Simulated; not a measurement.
# Layer-resolved density of states of 1T-ZrO₂ under honeycomb GeC

The density of states of 1T-ZrO₂ under honeycomb GeC, projected onto the atoms of each layer (LDA, 18 × 18 k-points in the plane). Symbols along the top name the layers, the dashed line is the valence edge. The brightest or darkest 1 % of values share one colour.

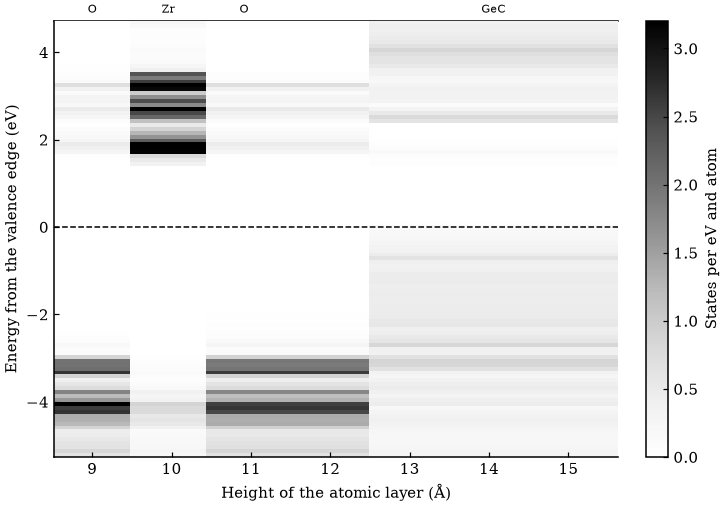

On this mesh of k-points the gap is 1.29 eV, and no layer has states in it. In the top 1 eV of the valence band the GeC layer at 14.1 Å has the most states per atom (0.34 per eV), in the lowest 1 eV of the conduction band the Zr layer at 10.0 Å (1.60). Only some of the empty bands were computed, so the map stops below the last of them and may lack states near its top. Both sheets share one cell in the plane, so at least one of them is strained.

Cost of the run (SCF, bands and DOS, LDA, ZrGeCO2, 5 atoms, k-mesh 18×18×1, cutoff 420 eV): 21 s of wall time on 4 threads of Arm Neoverse V1, shared host.
